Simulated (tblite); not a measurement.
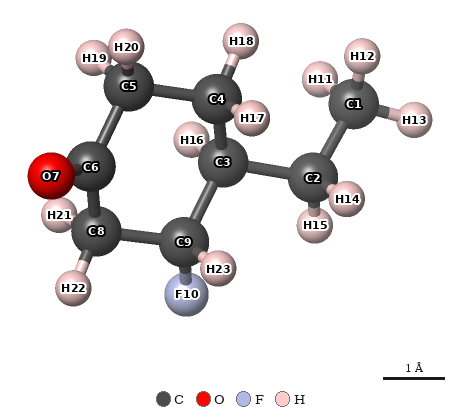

Starting structure of C$_{8}$H$_{13}$FO. Style: ball-and-stick. Shown at a tilt.

The calculation used GFN2-xTB geometry optimisation, gas phase (tblite 0.8.0).

```xyz
23

C    -2.8505    0.4574    0.1990
C    -1.7971   -0.2678   -0.6112
C    -0.3982   -0.2857    0.0788
C     0.1763    1.1403    0.2146
C     1.5674    1.1132    0.8508
C     2.4636    0.1686    0.0828
O     3.6003    0.5001   -0.2712
C     1.9530   -1.2214   -0.1171
C     0.5643   -1.1716   -0.7290
F     0.0592   -2.4390   -0.7506
H    -2.9283    0.0651    1.2173
H    -2.6605    1.5306    0.2548
H    -3.8422    0.3352   -0.2658
H    -1.7165    0.1774   -1.6017
H    -2.1325   -1.2975   -0.7448
H    -0.5290   -0.7243    1.0858
H     0.2282    1.6142   -0.7604
H    -0.4730    1.7495    0.8487
H     1.5282    0.7897    1.8935
H     2.0060    2.1223    0.8254
H     1.9314   -1.7410    0.8461
H     2.6209   -1.7776   -0.7804
H     0.6243   -0.8107   -1.7551
```

Question: Predict the outcome.

Answer: The largest move after the best rigid fit is that of H17, 0.11 Å. By element the largest moves are H 0.11 Å, C 0.05 Å, O 0.05 Å, F 0.01 Å. Among the contacts that change: C6–O7 1.236 → 1.203 Å, C2–C3 1.560 → 1.534 Å, C9–F10 1.365 → 1.385 Å, C6–C8 1.494 → 1.512 Å. Among the angles between lasting bonds that change: C5–C6–C8 116.5° → 113.2°, F10–C9–H23 108.3° → 105.6°, C9–C8–H21 110.6° → 108.2°. The energy falls by 2.78 kcal/mol in 59 geometry steps.

Step by step:

```csv
step,"E − E(0), kcal/mol"
0,0.00
1,-0.79
2,-2.10
3,-2.26
4,-2.45
5,-2.48
6,-2.55
7,-2.58
8,-2.60
9,-2.62
10,-2.64
13,-2.68
15,-2.69
18,-2.70
20,-2.71
23,-2.72
25,-2.74
28,-2.75
31,-2.76
33,-2.76
36,-2.76
38,-2.76
41,-2.77
44,-2.77
46,-2.77
49,-2.77
51,-2.77
54,-2.78
56,-2.78
59,-2.78
```

The structure at the end:

```xyz
23

C    -2.8605    0.4361    0.2344
C    -1.7900   -0.2451   -0.6096
C    -0.4117   -0.2620    0.0644
C     0.1980    1.1356    0.1705
C     1.5703    1.1044    0.8476
C     2.5040    0.1875    0.0968
O     3.5853    0.5226   -0.3094
C     1.9436   -1.2034   -0.0993
C     0.5484   -1.1577   -0.7213
F     0.0526   -2.4504   -0.7507
H    -2.9017   -0.0056    1.2275
H    -2.6661    1.5007    0.3368
H    -3.8349    0.3150   -0.2323
H    -1.7126    0.2564   -1.5771
H    -2.0920   -1.2780   -0.7932
H    -0.5233   -0.6881    1.0678
H     0.2989    1.5624   -0.8302
H    -0.4637    1.7825    0.7462
H     1.4653    0.7273    1.8676
H     2.0013    2.1054    0.8903
H     1.8656   -1.6872    0.8780
H     2.6161   -1.7932   -0.7241
H     0.6023   -0.8382   -1.7703
```

After the run, drawn alike:

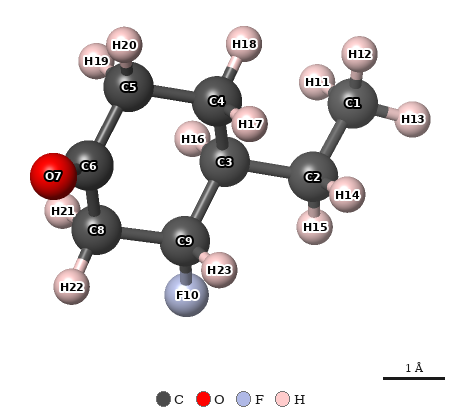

Time and hardware: the GFN2-xTB geometry optimisation behind this (23 atoms in its input) needed 2.3 s of wall time on one thread of Intel Xeon at 2.5 GHz, with a peak memory of 0.18 GiB. The host was shared with other jobs.
